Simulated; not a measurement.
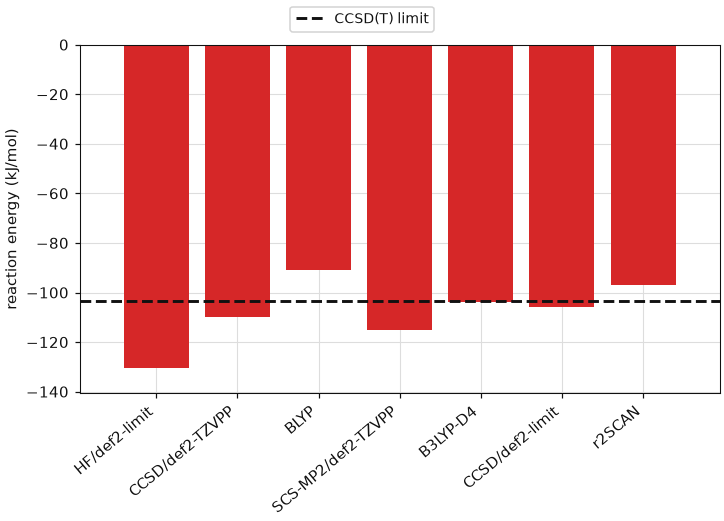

Electronic reaction energy of C₃H₉AlO ([CH3][Al]([CH3])[CH2]O) → C₃H₉AlO (CC(C)[O][AlH2]) (SMILES in brackets) at several levels (functionals in def2-TZVPP unless a basis is named), isolated molecules at PBE0-D4 triple-zeta geometries, minima by their frequencies, no zero-point or thermal terms. The line is frozen-core CCSD(T) at the basis limit (MP2 extrapolated from triple and quadruple zeta, plus CCSD(T) less MP2 in a smaller set). No dispersion term is added to BLYP and r2SCAN. The distance of CCSD/def2-TZVPP and SCS-MP2/def2-TZVPP to the limit includes basis error. The limit lies 4.2 kJ/mol from CCSD(T)/def2-TZVPP, so the line itself is uncertain by a part of that.

> What do zero-point energy and temperature add?

Zero-point change 0.9 kJ/mol; at 298.15 K and 1 bar the CCSD(T) limit plus thermal terms gives an enthalpy of reaction of −107.7 and a free energy of −93.5 kJ/mol (harmonic PBE0-D4 modes, ideal gas).

> Which level comes closest to the line (CCSD(T) limit), and which misses most?

Closest B3LYP-D4 (−103.6 kJ/mol), against −103.4 kJ/mol; farthest HF/def2-limit (−130.3 kJ/mol).

Note: one conformer of each flexible molecule.
